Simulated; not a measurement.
Run report: C2H6BClO, single-point calculation

System: C2H6BClO, multiplicity 3.
Method: CCSD/def2-SVP, UHF.

The geometry is that of the parent species in another charge or spin state. The geometry comes from this level: PBE0-D4/def2-TZVP.

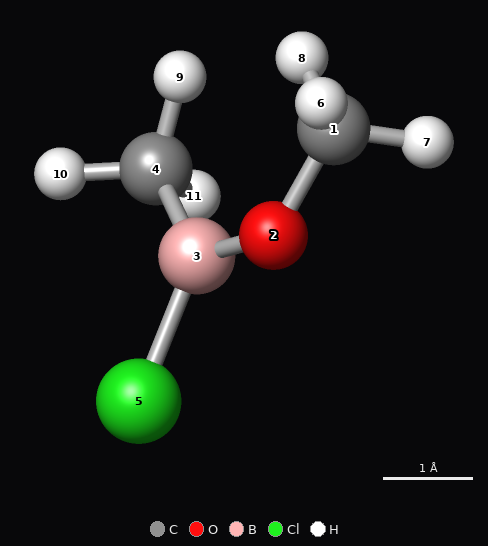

The structure as given in the input (ball-and-stick view, seen at a tilt; atoms are numbered from 1 in the order of the input). Bond lengths as drawn: B–C 1.56 Å, B–Cl 1.78 Å, B–O 1.34 Å, C–H 1.09 to 1.10 Å and C–O 1.41 Å.

## The input
```yaml
crystal:
  periodic: [false, false, false]
  atoms:
    - {symbol: C, position_ang: [-1.359300, 0.599000, 0.812200]}
    - {symbol: O, position_ang: [-0.496600, 1.102000, -0.184100]}
    - {symbol: B, position_ang: [0.556600, 0.452600, -0.701500]}
    - {symbol: C, position_ang: [1.075200, -0.976400, -0.333600]}
    - {symbol: Cl, position_ang: [1.418100, 1.353700, -1.970200]}
    - {symbol: H, position_ang: [-1.441700, 1.345400, 1.603800]}
    - {symbol: H, position_ang: [-2.347500, 0.439000, 0.376400]}
    - {symbol: H, position_ang: [-1.001000, -0.339200, 1.239700]}
    - {symbol: H, position_ang: [0.644200, -1.405300, 0.572000]}
    - {symbol: H, position_ang: [2.162600, -0.969900, -0.231800]}
    - {symbol: H, position_ang: [0.854500, -1.658000, -1.162200]}
basis:
  gaussian: {orbitals: def2-SVP}
scf: {omitted_lower_state_checks: [cluster_reference, increment]}
correlation: {method: ccsd, frozen_orbitals: {B: 1, C: 1, Cl: 5, H: 0, O: 1}}
accuracy: high
total_charge: 0
magnetization: {spin_polarized: true, initial_magnetization: 2}
```

Hardware: 1 thread of Arm Neoverse V2, 24 GiB of memory available, shared host.

Command:
```bash
dft run job.yaml --threads 1 --pin off --max-ram 2610MiB --events-out events.jsonl --progress --plain --runs-dir runs
```

## Log
```
Functional definition: HF
  name "HF"
  exchange = exact_x
  correlation = 0
these checks for a lower state are left out or cut short: cluster_reference, increment
2478 factors; integrals over basis functions are off by at most 7.3e-9 eV
mean field evaluation 1: about -17352.2332 eV, gradient 2.4e1 eV
mean field evaluation 2: about -17352.3733 eV, gradient 2.4e1 eV
mean field evaluation 4: about -17355.5678 eV, gradient 3.9e0 eV
mean field evaluation 8: about -17355.8174 eV, gradient 8.7e-1 eV
mean field evaluation 16: about -17355.9869 eV, gradient 4.9e-2 eV
mean field evaluation 32: about -17348.7443 eV, gradient 2.5e1 eV
mean field evaluation 64: about -17356.2310 eV, gradient 3.1e0 eV
mean field evaluation 96: about -17355.6760 eV, gradient 1.3e-5 eV
mean field evaluation 128: about -17346.1711 eV, gradient 2.8e1 eV
mean field evaluation 160: about -17355.5278 eV, gradient 3.5e0 eV
mean field evaluation 192: about -17355.9870 eV, gradient 4.2e-3 eV
mean field -17356.32693200 eV, -637.8332502102 hartree, gradient 4.7e-8 eV, S^2 2.022672; 16 other end points of the search recorded, 0 dependent functions left out
9 core orbitals not correlated: weight in the atoms' cores, before any rotation towards them, 1.000 or more for the frozen orbitals, at most 0.000 for the correlated occupied ones
reference -17356.32693200 eV, -637.8332502102 hartree; 16, 14 occupied and 79, 81 virtual orbitals, 2478 factors
second order -17.57434775 eV of doubles, -0.00000000 eV of singles
cycle   1  -18.75607085 eV  change    -1.2e0 eV  update   1.1e-1
cycle   2  -19.29002225 eV  change   -5.3e-1 eV  update   4.0e-2
cycle   3  -19.39046085 eV  change   -1.0e-1 eV  update   4.5e-2
cycle   4  -19.46785939 eV  change   -7.7e-2 eV  update   3.7e-2
cycle   5  -19.48439377 eV  change   -1.7e-2 eV  update   3.1e-2
cycle   6  -19.54997877 eV  change   -6.6e-2 eV  update   2.5e-2
cycle   7  -19.57520330 eV  change   -2.5e-2 eV  update   1.6e-2
cycle   8  -19.60552122 eV  change   -3.0e-2 eV  update   9.0e-3
cycle   9  -19.60711694 eV  change   -1.6e-3 eV  update   3.5e-3
cycle  10  -19.60867619 eV  change   -1.6e-3 eV  update   1.4e-3
cycle  11  -19.60964734 eV  change   -9.7e-4 eV  update   7.1e-4
cycle  12  -19.61011178 eV  change   -4.6e-4 eV  update   3.9e-4
cycle  13  -19.60940943 eV  change    7.0e-4 eV  update   2.7e-4
cycle  14  -19.60962260 eV  change   -2.1e-4 eV  update   1.6e-4
cycle  15  -19.60971391 eV  change   -9.1e-5 eV  update   1.2e-4
cycle  16  -19.60966082 eV  change    5.3e-5 eV  update   1.1e-4
cycle  17  -19.60961819 eV  change    4.3e-5 eV  update   1.0e-4
cycle  18  -19.60966262 eV  change   -4.4e-5 eV  update   9.7e-5
cycle  19  -19.60969334 eV  change   -3.1e-5 eV  update   9.3e-5
cycle  20  -19.60967314 eV  change    2.0e-5 eV  update   9.0e-5
cycle  21  -19.60966339 eV  change    9.7e-6 eV  update   8.7e-5
cycle  22  -19.60957398 eV  change    8.9e-5 eV  update   8.6e-5
cycle  23  -19.60958946 eV  change   -1.5e-5 eV  update   7.3e-5
cycle  24  -19.60963422 eV  change   -4.5e-5 eV  update   5.3e-5
cycle  25  -19.60967208 eV  change   -3.8e-5 eV  update   4.5e-5
cycle  26  -19.60967819 eV  change   -6.1e-6 eV  update   3.6e-5
cycle  27  -19.60967431 eV  change    3.9e-6 eV  update   3.1e-5
cycle  28  -19.60965341 eV  change    2.1e-5 eV  update   2.7e-5
cycle  29  -19.60966432 eV  change   -1.1e-5 eV  update   2.2e-5
cycle  30  -19.60969131 eV  change   -2.7e-5 eV  update   1.8e-5
cycle  31  -19.60968893 eV  change    2.4e-6 eV  update   1.1e-5
cycle  32  -19.60967409 eV  change    1.5e-5 eV  update   6.5e-6
cycle  33  -19.60966747 eV  change    6.6e-6 eV  update   4.9e-6
cycle  34  -19.60966568 eV  change    1.8e-6 eV  update   3.4e-6
cycle  35  -19.60966269 eV  change    3.0e-6 eV  update   2.5e-6
cycle  36  -19.60966167 eV  change    1.0e-6 eV  update   2.0e-6
cycle  37  -19.60965976 eV  change    1.9e-6 eV  update   1.8e-6
cycle  38  -19.60965745 eV  change    2.3e-6 eV  update   1.6e-6
cycle  39  -19.60965652 eV  change    9.4e-7 eV  update   1.5e-6
cycle  40  -19.60965453 eV  change    2.0e-6 eV  update   1.3e-6
cycle  41  -19.60965606 eV  change   -1.5e-6 eV  update   1.1e-6
cycle  42  -19.60965512 eV  change    9.4e-7 eV  update   7.9e-7
cycle  43  -19.60965600 eV  change   -8.8e-7 eV  update   5.7e-7
cycle  44  -19.60965635 eV  change   -3.5e-7 eV  update   3.7e-7
cycle  45  -19.60965671 eV  change   -3.5e-7 eV  update   2.2e-7
cycle  46  -19.60965690 eV  change   -1.9e-7 eV  update   1.3e-7
cycle  47  -19.60965700 eV  change   -1.0e-7 eV  update   8.2e-8
cycle  48  -19.60965699 eV  change    1.2e-8 eV  update   4.9e-8
cycle  49  -19.60965700 eV  change   -1.7e-8 eV  update   3.3e-8
cycle  50  -19.60965700 eV  change    2.2e-9 eV  update   2.2e-8
cycle  51  -19.60965699 eV  change    1.1e-8 eV  update   1.8e-8
cycle  52  -19.60965698 eV  change    1.2e-8 eV  update   1.5e-8
cycle  53  -19.60965697 eV  change    1.2e-8 eV  update   1.2e-8
cycle  54  -19.60965696 eV  change    2.8e-9 eV  update   7.2e-9
cycle  55  -19.60965697 eV  change   -3.2e-9 eV  update   5.7e-9
cycle  56  -19.60965697 eV  change   -1.9e-9 eV  update   4.0e-9
cycle  57  -19.60965697 eV  change  -2.5e-10 eV  update   2.6e-9
Total energy: -17375.93658897 eV, -638.5538918119 hartree
Checks for a lower state left out: cluster_reference, increment
```

## Results in brief

| quantity | value |
| --- | --- |
| outcome | converged |
| total energy | −638.553892 hartree |
| SCF energy | −637.833250 hartree |
| MP2 energy | −638.479096 hartree |
| CCSD energy | −638.553892 hartree |
| correlation energy | −0.720642 hartree |
| basis functions | 104 |
| T1 diagnostic | 0.067 |
| ⟨S²⟩ | 2.023 |
| SCF solution under orbital rotations | stable |
| wall time | 6.6 min |
| peak memory | 1.8 GiB |
